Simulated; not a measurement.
The calculation's input:

```
crystal:
  periodic: [false, false, false]
  atoms:
    - { symbol: Br, position_ang: [-0.8911, 0.3083, 2.0587] }
    - { symbol: Ge, position_ang: [-0.0634, 0.106, -0.0952] }
    - { symbol: Br, position_ang: [2.2317, 0.1931, -0.0061] }
    - { symbol: Br, position_ang: [-0.6511, -1.9289, -0.9811] }
    - { symbol: H, position_ang: [-0.5762, 1.2478, -1.0177] }
basis:
  gaussian:
    orbitals: def2-SVP
hamiltonian:
  xc: b3lyp
  dispersion: d3bj
output:
  orbitals: {}
  forces: true
```

Command:

```sh
python br3geh.py
```

All numbers below come from SCF B3LYP, Gaussian basis.

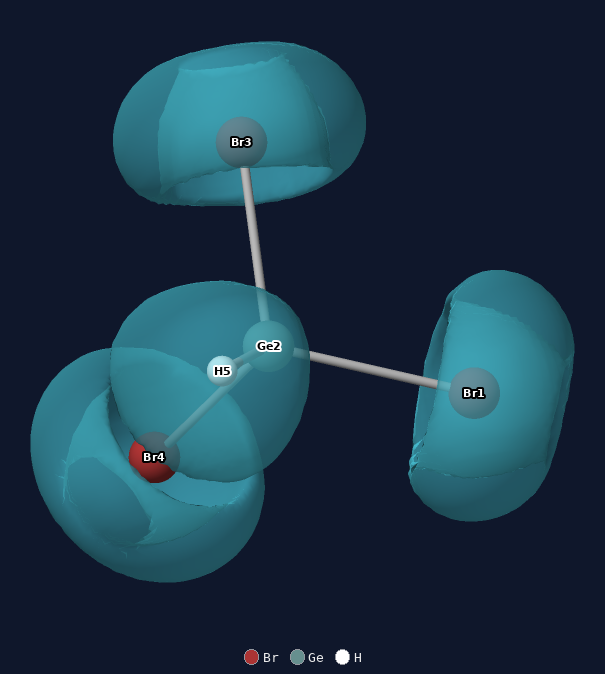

Br3GeH (SMILES [Br][GeH]([Br])[Br]). Isosurface of the ELF at 0.8 (cyan), seen at a tilt. Only the valence region is drawn (cores and ρ < 0.01 e/Å³ removed).

### Where are the electrons localised?

The ELF exceeds this value in one region around a hydrogen nucleus and three rings or bowls of non-bonding electrons around Br.

Values along some short contacts:
Ge–Br (2.30 Å): the ELF peaks at about 0.75 in the valence shell of Br, 1.0 Å from its nucleus, and is about 0.70 at the midpoint. Ge–H (1.55 Å): the ELF climbs to about 1 towards the hydrogen.

Timing: the run behind this (5 atoms in its input) took 6.2 s (wall time) on one thread of AMD EPYC 9R14 (Zen 4). The host was shared with other jobs. The program was a development build.
